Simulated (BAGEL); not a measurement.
# One shape, several levels: singlet [HO2]−

We compute a comparison of 6 runs (HF/3-21G, HF/6-31G*, B3LYP/6-31G*, PBE0/def2-TZVPPD, RI-MP2/def2-TZVPPD, FCI/STO-3G) of singlet [HO2]−. 

The calculation is run with BAGEL 1.2.2.

2 further runs of the same task are left out: 2 set aside as unsound or not needed.

### 1 Starting point

[HO2]− has 3 atoms, charge -1, and is taken as a singlet. As SMILES of the parent species, `[O]O`. The coordinates come from a GFN2-xTB relaxation. That shape belongs to the parent species and isn't relaxed for this state.

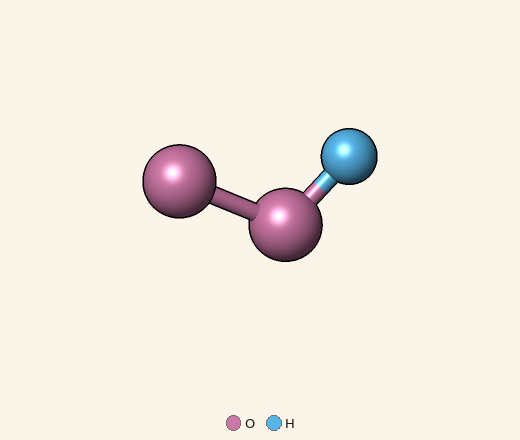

The structure, seen from a chosen angle (oxygen pink, hydrogen blue).

### 2 The energy at HF/3-21G (density fitting with qzvpp-jkfit) (run 1)

Input file calc.json:

```json
{ "bagel": [

{
  "title": "molecule",
  "basis": "3-21g",
  "df_basis": "qzvpp-jkfit",
  "angstrom": "true",
  "geometry": [
    { "atom": "O", "xyz": [      -0.366460,       0.947510,      -0.094170 ] },
    { "atom": "O", "xyz": [      -0.239810,      -0.346560,      -0.168450 ] },
    { "atom": "H", "xyz": [       0.606270,      -0.600950,       0.262620 ] }
  ]
},

{ "title": "hf", "charge": -1 },

{ "title": "print", "file": "orbitals.molden", "orbitals": "true" }

]}
```

Started as:

```sh
BAGEL_NUM_THREADS=1 BAGEL calc.json > calc.out
```

The program printed:

```text
* using 1 threads per process

  ===============================================================
  ===============================================================

  *** Geometry ***

  { "atom" : "O", "xyz" : [     -0.692509,      1.790534,     -0.177956 ] },
  { "atom" : "O", "xyz" : [     -0.453175,     -0.654903,     -0.318324 ] },
  { "atom" : "H", "xyz" : [      1.145684,     -1.135631,      0.496280 ] },

  Number of auxiliary basis functions:      172

  Since a DF basis is specified, we compute 2- and 3-index integrals:
    o Being stored without compression. Storage requirement is 0.001 GB

  Number of basis functions:       20
  Number of electrons      :       17

    * METHOD: MOLECULE                             0.02

  *** RHF ***

  === Nuclear Repulsion ===
    32.5829639678

      * DIIS with orbital gradients will be used.

  === RHF iteration (3-21g) ===
      0       -149.13655487          0.05310973           0.00
      1       -149.23466536          0.01878950           0.00
      2       -149.24931568          0.00381178           0.00
      3       -149.25024044          0.00096596           0.00
      4       -149.25029120          0.00037995           0.00
      5       -149.25029670          0.00004181           0.00
      6       -149.25029689          0.00001493           0.00
      7       -149.25029692          0.00000422           0.00
      8       -149.25029693          0.00000138           0.00
      9       -149.25029693          0.00000049           0.00
     10       -149.25029693          0.00000018           0.00
     11       -149.25029693          0.00000007           0.00
     12       -149.25029693          0.00000002           0.00
     13       -149.25029693          0.00000001           0.00
    * SCF iteration converged.

    * Permanent dipole moment:
           (   -0.621367,     0.736442,    -0.255839) a.u.

    * METHOD: HF                                   0.04

    * METHOD: PRINT                                0.00

  ===============================================================
```

Wall time 0.22 s (1 thread of Arm Neoverse V2, shared host).

### 3 A single-point energy at HF/6-31G(d) (density fitting with qzvpp-jkfit, spherical functions) (run 2)

Input file input.json:

```json
{ "bagel": [

{
  "title": "molecule",
  "basis": "6-31gs.json",
  "df_basis": "qzvpp-jkfit",
  "angstrom": true,
  "geometry": [
    { "atom": "O", "xyz": [   -0.366460,    0.947510,   -0.094170 ] },
    { "atom": "O", "xyz": [   -0.239810,   -0.346560,   -0.168450 ] },
    { "atom": "H", "xyz": [    0.606270,   -0.600950,    0.262620 ] }
  ]
},
{ "title": "hf", "charge": -1 },
{ "title": "print", "file": "orbitals.molden", "orbitals": true }

]}
```

The basis set 6-31G* is read from a file made from the Basis Set Exchange's data (not shown).

Started as:

```sh
BAGEL_NUM_THREADS=1 BAGEL input.json > input.out
```

The program printed:

```text
* using 1 threads per process

  ===============================================================
  ===============================================================

  *** Geometry ***

  { "atom" : "O", "xyz" : [     -0.692509,      1.790534,     -0.177956 ] },
  { "atom" : "O", "xyz" : [     -0.453175,     -0.654903,     -0.318324 ] },
  { "atom" : "H", "xyz" : [      1.145684,     -1.135631,      0.496280 ] },

  Number of auxiliary basis functions:      172

  Since a DF basis is specified, we compute 2- and 3-index integrals:
    o Being stored without compression. Storage requirement is 0.001 GB

  Number of basis functions:       30
  Number of electrons      :       17

    * METHOD: MOLECULE                             0.02

  *** RHF ***

  === Nuclear Repulsion ===
    32.5829639678

      * DIIS with orbital gradients will be used.

  === RHF iteration (6-31gs.json) ===
      0       -149.92517809          0.04306681           0.00
      1       -150.06037375          0.02181395           0.00
      2       -150.10140069          0.00260513           0.00
      3       -150.10214784          0.00072310           0.00
      4       -150.10222888          0.00021358           0.00
      5       -150.10223555          0.00009704           0.00
      6       -150.10223646          0.00002722           0.00
      7       -150.10223655          0.00000519           0.00
      8       -150.10223656          0.00000212           0.00
      9       -150.10223656          0.00000080           0.00
     10       -150.10223656          0.00000021           0.00
     11       -150.10223656          0.00000008           0.00
     12       -150.10223656          0.00000003           0.00
     13       -150.10223656          0.00000001           0.00
     14       -150.10223656          0.00000000           0.00
    * SCF iteration converged.

    * Permanent dipole moment:
           (   -0.624526,     0.824343,    -0.247840) a.u.

    * METHOD: HF                                   0.04

    * METHOD: PRINT                                0.00

  ===============================================================
```

It took 0.22 s on 1 thread of Arm Neoverse V2, shared host.

### 4 A single-point energy at B3LYP/6-31G(d) (density fitting with qzvpp-jkfit, spherical functions) (run 3)

Input file input.json:

```json
{ "bagel": [

{
  "title": "molecule",
  "basis": "6-31gs.json",
  "df_basis": "qzvpp-jkfit",
  "angstrom": true,
  "geometry": [
    { "atom": "O", "xyz": [      -0.366460,       0.947510,      -0.094170 ] },
    { "atom": "O", "xyz": [      -0.239810,      -0.346560,      -0.168450 ] },
    { "atom": "H", "xyz": [       0.606270,      -0.600950,       0.262620 ] }
  ]
},

{ "title": "ks", "xc_func": "b3lyp", "charge": -1 },

{ "title": "print", "file": "orbitals.molden", "orbitals": true }

]}
```

The basis set 6-31G* is read from a file made from the Basis Set Exchange's data (not shown).

Started as:

```sh
BAGEL_NUM_THREADS=1 BAGEL input.json > input.out
```

The program printed:

```text
* using 1 threads per process

  ===============================================================
  ===============================================================

  *** Geometry ***

  { "atom" : "O", "xyz" : [     -0.692509,      1.790534,     -0.177956 ] },
  { "atom" : "O", "xyz" : [     -0.453175,     -0.654903,     -0.318324 ] },
  { "atom" : "H", "xyz" : [      1.145684,     -1.135631,      0.496280 ] },

  Number of auxiliary basis functions:      172

  Since a DF basis is specified, we compute 2- and 3-index integrals:
    o Being stored without compression. Storage requirement is 0.001 GB

  Number of basis functions:       30
  Number of electrons      :       17

    * METHOD: MOLECULE                             0.02

  *** Kohn-Sham DFT ***

    * Removing 3493 points whose weight is below 1.00e-10
    * Grid points: 41225

  === Nuclear Repulsion ===
    32.5829639678

       - DIIS with orbital gradients will be used.

  === KS iteration (b3lyp / 6-31gs.json) ===
      0       -139.54119041          0.22623244           0.04
      1       -141.04032818          0.29611333           0.03
      2       -143.98113604          0.24104882           0.03
      3       -150.51891605          0.07027127           0.03
      4       -150.64265603          0.05228629           0.03
      5       -150.84956720          0.01180141           0.03
      6       -150.85649993          0.00399309           0.03
      7       -150.85750722          0.00086311           0.03
      8       -150.85755275          0.00007789           0.03
      9       -150.85755320          0.00001486           0.03
     10       -150.85755322          0.00000302           0.03
     11       -150.85755322          0.00000076           0.03
     12       -150.85755322          0.00000014           0.03
     13       -150.85755322          0.00000002           0.03
     14       -150.85755322          0.00000000           0.03
    * SCF iteration converged.

    * Permanent dipole moment:
           (   -0.518754,     0.765760,    -0.196911) a.u.

    * METHOD: KS                                   0.52

    * METHOD: PRINT                                0.00

  ===============================================================
```

Wall time 0.7 s (1 thread of Arm Neoverse V2, shared host); peak memory 0.092 GiB.

Runs 4 to 5 aren't shown in full; the table further down has their settings and results.

### 5 The energy at FCI/STO-3G (density fitting with qzvpp-jkfit) (run 6)

Input file calc.json:

```json
{ "bagel": [

{
  "title": "molecule",
  "basis": "sto-3g",
  "df_basis": "qzvpp-jkfit",
  "angstrom": true,
  "geometry": [
    { "atom": "O", "xyz": [   -0.366460,    0.947510,   -0.094170 ] },
    { "atom": "O", "xyz": [   -0.239810,   -0.346560,   -0.168450 ] },
    { "atom": "H", "xyz": [    0.606270,   -0.600950,    0.262620 ] }
  ]
},
{
  "title": "hf",
  "charge": -1
},
{
  "title": "fci",
  "nstate": 1,
  "charge": -1,
  "ncore": 2
}

]}
```

Started as:

```sh
BAGEL_NUM_THREADS=1 BAGEL calc.json > calc.out
```

The program printed:

```text
* using 1 threads per process

  ===============================================================
  ===============================================================

  *** Geometry ***

  { "atom" : "O", "xyz" : [     -0.692509,      1.790534,     -0.177956 ] },
  { "atom" : "O", "xyz" : [     -0.453175,     -0.654903,     -0.318324 ] },
  { "atom" : "H", "xyz" : [      1.145684,     -1.135631,      0.496280 ] },

  Number of auxiliary basis functions:      172

  Since a DF basis is specified, we compute 2- and 3-index integrals:
    o Being stored without compression. Storage requirement is 0.000 GB

  Number of basis functions:       11
  Number of electrons      :       17

    * METHOD: MOLECULE                             0.02

  *** RHF ***

  === Nuclear Repulsion ===
    32.5829639678

      * DIIS with orbital gradients will be used.

  === RHF iteration (sto-3g) ===
      0       -147.82938350          0.04058673           0.00
      1       -147.90676674          0.00978207           0.00
      2       -147.91145334          0.00143791           0.00
      3       -147.91158860          0.00039709           0.00
      4       -147.91160479          0.00004693           0.00
      5       -147.91160500          0.00000743           0.00
      6       -147.91160500          0.00000247           0.00
      7       -147.91160500          0.00000046           0.00
      8       -147.91160500          0.00000013           0.00
      9       -147.91160500          0.00000002           0.00
     10       -147.91160500          0.00000000           0.00
    * SCF iteration converged.

    * Permanent dipole moment:
           (   -0.334817,     0.569336,    -0.118791) a.u.

    * METHOD: HF                                   0.03

  ---------------------------
        FCI calculation
  ---------------------------

  Performs exactly the same way as Knowles & Handy 1984 CPL

  o alpha-beta strings
      length:            72
  o size of the space
      determinant space:  1296
      spin-adapted space: 540

  o single displacement lists (alpha)
      length:           756
  o single displacement lists (beta)
      length:           756

     guess   0:   closed 1111111..            open .........

  === FCI iteration ===

      0  0      -147.91160500     9.73e-03      0.00
      1  0      -147.97064988     2.57e-03      0.00
      2  0      -147.97458302     9.21e-04      0.00
      3  0      -147.97506829     4.12e-04      0.00
      4  0      -147.97518640     1.89e-04      0.00
      5  0      -147.97520747     7.47e-05      0.00
      6  0      -147.97521000     2.41e-05      0.00
      7  0      -147.97521025     8.12e-06      0.00
      8  0      -147.97521029     2.63e-06      0.00
      9  0      -147.97521029     9.64e-07      0.00
     10  0      -147.97521030     3.22e-07      0.00
     11  0      -147.97521030     1.21e-07      0.00
     12  0      -147.97521030     3.57e-08      0.00
     13  0      -147.97521030     1.02e-08      0.00
     14  0      -147.97521030     3.67e-09      0.00
     15  0      -147.97521030     1.33e-09      0.00
     16  0      -147.97521030     4.42e-10      0.00
     17  0      -147.97521030     1.23e-10      0.00
     18  0 *    -147.97521030     3.70e-11      0.00

     * ci vector, state   0, <S^2> = -0.0000
       2222222..     0.9802560525
       2222.22.2    -0.0812550080
       22.22222.    -0.0714853916

    * METHOD: FCI                                  0.01

  ===============================================================
```

Wall time 0.22 s (1 thread of Arm Neoverse V2, shared host).

### 6 All runs side by side

```tsv
run	level	frozen core orbitals	number of roots	energy (Eh)	HOMO energy (eV)	LUMO energy (eV)	HOMO–LUMO gap (eV)	wall time
1	HF/3-21G (density fitting with qzvpp-jkfit)	–	–	-149.250297	0.63	14.91	14.29	0.22 s
2	HF/6-31G* (density fitting with qzvpp-jkfit, spherical functions)	–	–	-150.102237	-0.43	13.05	13.48	0.22 s
3	B3LYP/6-31G* (density fitting with qzvpp-jkfit, spherical functions)	–	–	-150.857553	4.90	9.06	4.16	0.7 s
4	PBE0/def2-TZVPPD (density fitting with qzvpp-jkfit)	–	–	-150.828738	2.22	4.84	2.62	2 s
5	RI-MP2/def2-TZVPPD (density fitting with qzvpp-jkfit)	2	–	-150.711556	–	–	–	0.44 s
6	FCI/STO-3G (density fitting with qzvpp-jkfit)	2	1	-147.975210	–	–	–	0.22 s
```

### 7 What came out

| quantity | value |
| --- | --- |
| run 6: total energy | -147.97521 Eh |

In words: Over runs 1, 2, 3, 4 the HOMO–LUMO gap runs from 2.62 eV (PBE0/def2-TZVPPD) to 14.29 eV (HF/3-21G). The two ends differ in method and basis. The empty levels of an anion lie above zero and hang on the basis. Totals of different functionals can't be ranked against each other. In runs 1, 3, 4 the HOMO lies above zero, so the outermost electron may be held by the basis alone. In run 6 the basis is minimal, so the values are rough. All runs together took 3.8 s, the longest 2 s.
